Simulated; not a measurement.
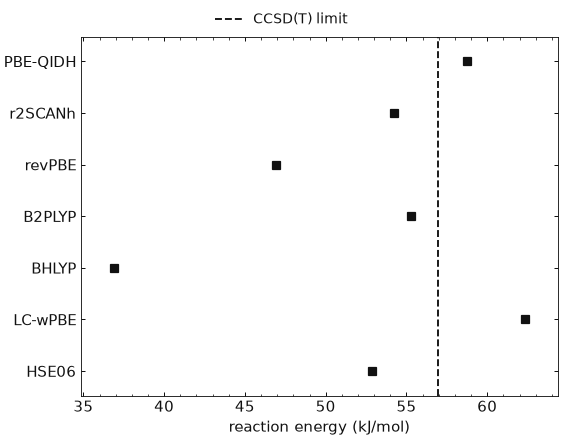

Electronic reaction energy of CH₅FOSi (C[SiH](O)F) + CF₃ (F[C](F)F) [doublet] → CH₄FOSi (C[SiH]([O])F) [doublet] + CHF₃ (FC(F)F) (SMILES in brackets) at several levels (functionals in def2-TZVPP unless a basis is named), isolated molecules at PBE0-D4 triple-zeta geometries, minima by their frequencies, no zero-point or thermal terms. The line is frozen-core CCSD(T) at the basis limit (MP2 extrapolated from triple and quadruple zeta, plus CCSD(T) less MP2 in a smaller set). PBE-QIDH and B2PLYP hold a correlation term that converges slowly with the basis, so part of the distance to the limit is basis error. No dispersion term is added to PBE-QIDH and B2PLYP. The limit lies 6.3 kJ/mol from CCSD(T)/def2-TZVPP, so the line itself is uncertain by a part of that.

### Which level comes closest to the line (CCSD(T) limit), and which misses most?

Closest B2PLYP (55.3 kJ/mol), against 56.9 kJ/mol; farthest BHLYP (36.9 kJ/mol).

### What range do the values span, the line included?

From 36.9 kJ/mol (BHLYP) to 62.3 kJ/mol (LC-wPBE).
